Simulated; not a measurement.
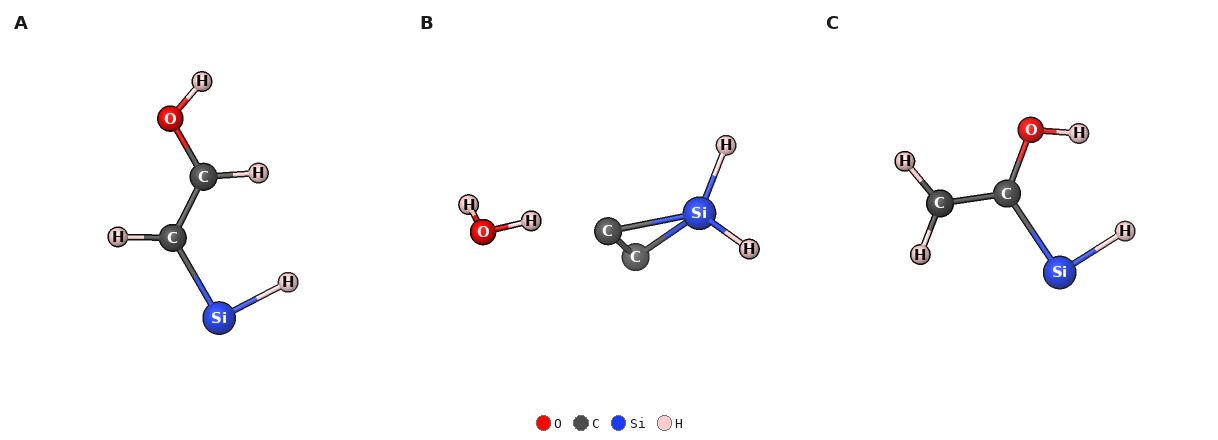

3 stationary structures of one formula. Geometries: PBE-D4/def2-SVP. Electronic energies: PBE-D4/def2-SVP, without zero-point energy. No frequency run is at hand to confirm each as a minimum. Each is one conformer, not always the lowest.

Which is lowest in energy, and by how much?

Answer. A is lowest (Cs); C lies 25.1 kJ/mol above it (Cs), B lies 299.2 kJ/mol above it (C1).

Time and hardware: 3 timed runs behind this (inputs of 8 atoms) needed 18 to 26 s of wall time each, on 2 threads of Intel Xeon Platinum 8488C. The hosts were shared, so the times are rough. The program was a development build.
